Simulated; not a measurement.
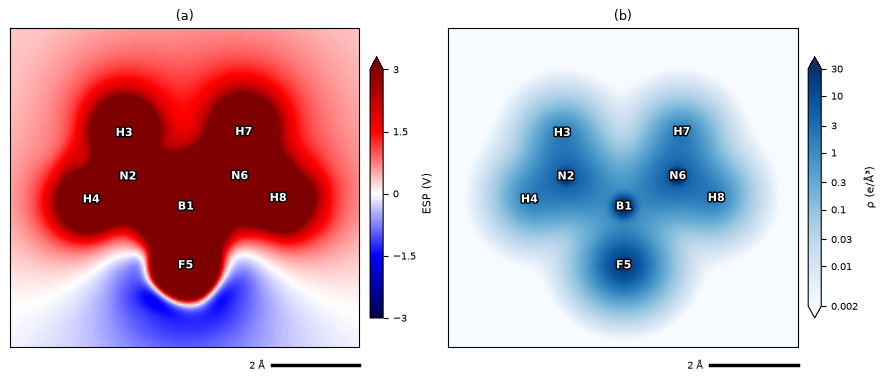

Figure. BFH4N2···H2S. (a) electrostatic potential; (b) total electron density on the plane of atoms B1, N6 and H8.

Not at a stationary point (largest force 2.0 eV/Å).

Level of theory: RKS B3LYP/def2-SVP.

```xyz
11

B    -0.0892   -0.0042    0.1906
N    -0.0325   -0.3027    1.6470
H    -0.7562   -0.8390    2.1025
H     0.8714   -0.3728    2.0964
F     1.0423    0.3990   -0.4094
N    -1.2527   -0.1870   -0.5870
H    -2.1319   -0.5374   -0.2351
H    -1.2653    0.0675   -1.5651
S    -0.8020    2.9538    0.8220
H    -1.7429    2.2393    0.1751
H    -0.5563    1.8936    1.6699
```

### Interpret the plot.

- Atoms in the plane: B, N, H and F.
- B–F (1.34 Å): ρ at the midpoint is about 2.1 e/Å³.
- B–N (1.41 Å): ρ at the midpoint is about 1.9 e/Å³.
- N–H (1.01 Å): the density is about 2.8 e/Å³ at the midpoint.
- B–N (1.49 Å): the density is about 1.6 e/Å³ at the midpoint.
- Outside the dense part of the complex the potential is most negative (−1.6 V) near F5.

A run of the B3LYP/def2-SVP relaxation behind this (11 atoms in its input) needed 30 s of wall time on 2 threads of Arm Neoverse V2, with a peak memory of 0.22 GiB. The host was shared, and the program was a development build.
